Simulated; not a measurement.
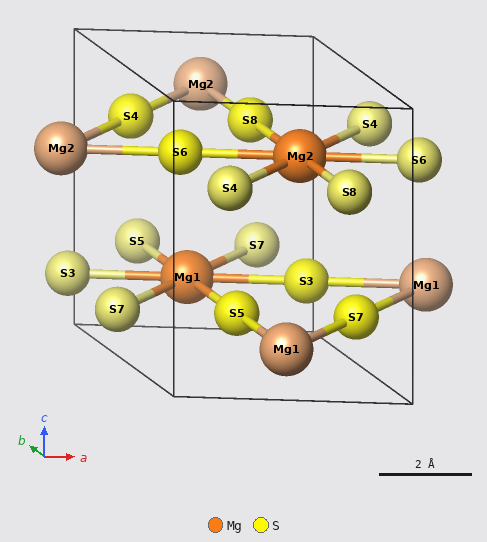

Fig. 1: The input geometry (ball-and-stick view of the cell of the calculation, seen at an oblique angle; neighbours outside the cell are drawn fainter; atoms are numbered from 1 in the order of the input).

Single-point calculation of MgS₃

- system: MgS₃ (P6₃/mmc, 8 atoms in the cell)
- method: DFT PBE, scalar-relativistic, plane waves, PAW, no spin polarisation

The structure was made by swapping elements on the sites of another compound; it need not be a known phase. It belongs to a series of runs on one base structure; here: Ni3Sn (D0_19) type (P6_3/mmc, No. 194); cell x1. Figures and captions count atoms from 1; the log counts them from 0 in places.

**The input**
```yaml
crystal:
  lattice:
    - [5.2245287255, 0.0, 0.0]
    - [-2.6122643628, 4.5245745991, 0.0]
    - [0.0, 0.0, 6.8146241729]
  atoms:
    - { symbol: Mg, position: [0.3333333333, 0.6666666667, 0.25] }
    - { symbol: Mg, position: [0.6666666667, 0.3333333333, 0.75] }
    - { symbol: S, position: [0.8334512096, 0.6669024191, 0.25] }
    - { symbol: S, position: [0.1665487904, 0.8334512096, 0.75] }
    - { symbol: S, position: [0.3330975809, 0.1665487904, 0.25] }
    - { symbol: S, position: [0.1665487904, 0.3330975809, 0.75] }
    - { symbol: S, position: [0.8334512096, 0.1665487904, 0.25] }
    - { symbol: S, position: [0.6669024191, 0.8334512096, 0.75] }
basis:
  ecutwfc: 420
kpoints:
  mp_grid: { grid: [6, 6, 4] }
hamiltonian:
  xc: pbe
scf:
  occupations: { method: gaussian, width: 0.1 }
output:
  forces: true
  stress: true
  eigenvalues: true
```

Hardware: 1 thread of Intel Xeon (Granite Rapids), 192 GiB of memory available, shared host.

Launched with:
```bash
dft run input.yaml --threads 1 --pin off --max-ram 2560MiB --backend cpu --events-out ev --progress --plain --runs-dir out
```

**Output**
```
Engine: dft, x86_64-unknown-linux-gnu
Pseudopotentials: kind: paw
Pseudopotential: Mg, paw, valence charge 10, recommended cutoff 420 eV (normal), Mg.paw
Pseudopotential: S, paw, valence charge 6, recommended cutoff 420 eV (normal), S.paw
Functional definition: PBE
  parameter kappa = 0.804
  parameter beta = 0.06672455060314922
  exchange = pbe_x(kappa = kappa, mu = beta*pi^2/3)
  correlation = pbe_c(beta = beta)
Crystal: 8 atoms, lattice volume = 161.089 Å³
Basis set: ecut = 420 eV, 3173 PW (Γ), exchange–correlation on 72×72×96 points (8 copies of the dense FFT grid, shifted against one another)
Bands: 36, of which v1, the nominal top of the filled ones, is band 28 counted from 1 (27 counted from 0)
Symmetry: 24 space group operations
Space group: P63/mmc (ITA 194), of the structure as read, at distance tolerance 5.4e-5 Å
k-points: 21 of 144
Non-local potential: Mg, projectors of the file, l = 0: 3, l = 1: 2, l = 2: 1
Non-local potential: S, projectors of the file, l = 0: 2, l = 1: 2, l = 2: 2
PAW form: soft (Blöchl's): semilocal exchange-correlation on the pseudo side does not see the compensation charge
PAW one-centre angular grid: Mg, 110 points (default); XC on 64 Gauss nodes
PAW one-centre angular grid: S, 110 points (default); XC on 64 Gauss nodes
Initial density: superposition of atomic densities (neutral atoms: chi_scale 0, normalization atom), corrected by the library's trained network
Initial wavefunctions: pseudopotential atomic-orbital guess
Functional: x = pbe(κ = 0.804, μ = 0.2195149727645171), c = pbe(β = 0.06672455060314922)
SCF iter   1: F=—  HF=-9259.113071 eV  |F-HF|=—  |Δ(HF+E_count)|=         —  Δρ=4.09e-3  dr2=3.29e-2  ethr=1.77e-3  ⟨swp⟩=8.4  Hψ=3450  notcnv=0  defer=1
preconditioner: auto → Kerker (q_TF=auto, 2.288 Å⁻¹)  [metal: Δε(μ)=0.021 eV  Ē_g=8.583 eV  σ=0.100 eV  W_gap=0.12  n_scr=22 (ndim 8)  ℏωp=18.5 eV  f_vac=0.000  D(μ)=9.12/eV (n_scr^D=96)]
SCF iter   2: F=—  HF=-9259.107306 eV  |F-HF|=—  |Δ(HF+E_count)|=   5.76e-3  Δρ=1.96e-3  dr2=1.07e-2  ethr=5.88e-5  ⟨swp⟩=1.3  Hψ=933  notcnv=0  defer=1
SCF iter   3: F=—  HF=-9259.105782 eV  |F-HF|=—  |Δ(HF+E_count)|=   1.52e-3  Δρ=6.14e-4  dr2=1.00e-3  ethr=1.91e-5  ⟨swp⟩=2.8  Hψ=1165  notcnv=0  defer=1
SCF iter   4: F=—  HF=-9259.105955 eV  |F-HF|=—  |Δ(HF+E_count)|=   1.73e-4  Δρ=1.14e-4  dr2=3.43e-5  ethr=1.79e-6  ⟨swp⟩=2.3  Hψ=1028  notcnv=0  defer=1
SCF iter   5: F=—  HF=-9259.106098 eV  |F-HF|=—  |Δ(HF+E_count)|=   1.43e-4  Δρ=3.88e-5  dr2=2.21e-6  ethr=6.13e-8  ⟨swp⟩=2.0  Hψ=1296  notcnv=0  defer=1
SCF iter   6: F=—  HF=-9259.106099 eV  |F-HF|=—  |Δ(HF+E_count)|=   3.81e-7  Δρ=1.17e-5  dr2=3.65e-7  ethr=3.94e-9  ⟨swp⟩=2.0  Hψ=1276  notcnv=0  defer=1
SCF iter   7: F=-9259.106099 eV  HF=-9259.106099 eV  |F-HF|=2.00e-8  |Δ(HF+E_count)|=   1.11e-7  Δρ=3.83e-6  dr2=4.43e-8  ethr=1.79e-10  ⟨swp⟩=8.5  Hψ=3021  notcnv=0
SCF 1 converged in 7 iterations: F = -9259.106099 eV  dr2 = 4.43e-8
  greatest PAW one-centre occupation: 1.000 electrons in one spin orbital (limit 2), on the Mg atom at site 1 (counted from 0), in its partial waves of l = 0
SCF converged after 7 iterations
Free energy (F): -9259.106099 eV
Harris-Foulkes:  -9259.106099 eV  (|F-HF|=2.00e-8)
Internal energy: -9259.058927 eV  (E = F + TS)
E sigma→0 (E₀):  -9259.082513 eV
Entropy (-TS):   -0.047172 eV (-5.896 meV/atom)
Fermi energy:    5.915072 eV
--- Per-component energies (eV) ---
  E_band       = -728.572200
  E_kinetic    = 784.913662
  E_local      = -4085.902548  (includes V_loc(G=0)·N_el)
  E_nonlocal   = 364.710808
  E_hartree    = 1445.729452
  E_xc         = -637.323324
  E_vxc        = -595.078818  (∫ρ·V_xc dr)
  E_paw        = -4187.347787  (= ΣΔE_a)
  E_vpaw       = -88.672824  (= ΣTr[D̂ρ^β])
  E_aug_tail   = 0.000006  (compensation charges beyond the density's cutoff)
  E_ewald      = -2943.839198
  E_smearing   = -0.047172  (= −TS)
  E_closure    = 0.000000  (closes the sum)
  Σ components = -9259.106099   (vs F -9259.106099, Δ=0.00e0)
--- Forces (eV/Å), atoms counted from 1 ---
  atom   1  Mg    -0.00000000    -0.00000000     0.00000000
  atom   2  Mg     0.00000000     0.00000000     0.00000000
  atom   3  S     -0.00000000     0.00855668     0.00000000
  atom   4  S     -0.00741030     0.00427834     0.00000000
  atom   5  S     -0.00741030    -0.00427834     0.00000000
  atom   6  S      0.00000000    -0.00855668     0.00000000
  atom   7  S      0.00741030    -0.00427834     0.00000000
  atom   8  S      0.00741030     0.00427834     0.00000000
  max |Σ_I F_I| component: 3.47e-18 eV/Å
--- Stress (GPa, compression-positive) ---
        0.582475       0.000000       0.000000
        0.000000       0.582475       0.000000
        0.000000       0.000000      -0.137218
  P = ⅓ Tr σ = 0.3426 GPa (3.426 kbar)
--- Band table (eV; the first three rows and the last of 21) ---
  k-point 0: bands = ["-70.8249", "-70.8249", "-37.6293", "-37.6291", "-37.5547", "-37.5547", "-37.5547", "-37.5547", "-9.1282", "-8.6789", "-5.0512", "-5.0512", "-4.8543", "-4.8543", "-0.9329", "-0.7311", "0.5795", "0.5795", "0.8095", "0.8313", "0.8313", "3.7560", "4.8742", "4.8742", "5.8058", "5.8058", "6.5432", "6.5936", "7.6261", "7.8563", "9.2857", "9.2857", "9.3943", "9.3943", "10.4246", "11.1204"]
  k-point 1: bands = ["-70.8249", "-70.8249", "-37.6293", "-37.6291", "-37.5547", "-37.5547", "-37.5547", "-37.5547", "-9.0678", "-8.7507", "-5.0224", "-5.0224", "-4.8831", "-4.8831", "-0.9040", "-0.7624", "0.5962", "0.5962", "0.7742", "0.7742", "1.1324", "3.1078", "5.0700", "5.0700", "5.7518", "5.7518", "6.6298", "6.7890", "7.6585", "7.8212", "9.3037", "9.3037", "9.3785", "9.3785", "10.5007", "10.8618"]
  k-point 2: bands = ["-70.8249", "-70.8249", "-37.6292", "-37.6292", "-37.5547", "-37.5547", "-37.5547", "-37.5547", "-8.9149", "-8.9149", "-4.9528", "-4.9528", "-4.9528", "-4.9528", "-0.8340", "-0.8340", "0.6654", "0.6654", "0.6654", "0.6654", "1.9967", "1.9967", "5.4803", "5.4803", "5.4803", "5.4803", "6.7729", "6.7729", "7.7385", "7.7385", "9.3419", "9.3419", "9.3419", "9.3419", "11.3001", "11.3001"]
  k-point 20: bands = ["-70.8249", "-70.8249", "-37.6292", "-37.6292", "-37.5548", "-37.5548", "-37.5548", "-37.5548", "-7.4994", "-7.4994", "-7.4616", "-7.4616", "-5.4125", "-5.4125", "1.3668", "1.3668", "1.9060", "1.9060", "1.9210", "1.9210", "3.5046", "3.5046", "3.5196", "3.5196", "4.9528", "4.9528", "5.5403", "5.5403", "5.6082", "5.6082", "6.8660", "6.8660", "9.9911", "9.9911", "11.1311", "11.1311"]
```

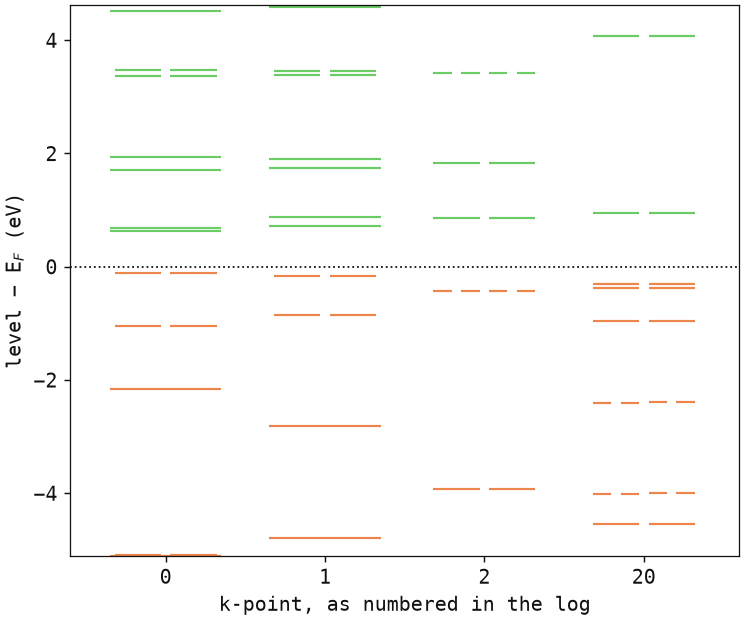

Fig. 2: Kohn–Sham levels near the Fermi level (dotted) at the few k-points that the log prints; levels within 0.02 eV of each other stand side by side. The system is metallic on the full mesh.

**Key numbers**

- outcome: converged
- space group (tolerance 0.01 Å): P6₃/mmc (194)
- electrons treated: 56
- free energy: −9259.1061 eV
- Fermi energy: 5.915 eV
- gap on the k-point mesh: none (metallic)
- pressure: 0.34 GPa
- largest force (length of the vector): 0.009 eV/Å
- wall time: 3.1 s
- peak memory: 0.45 GiB
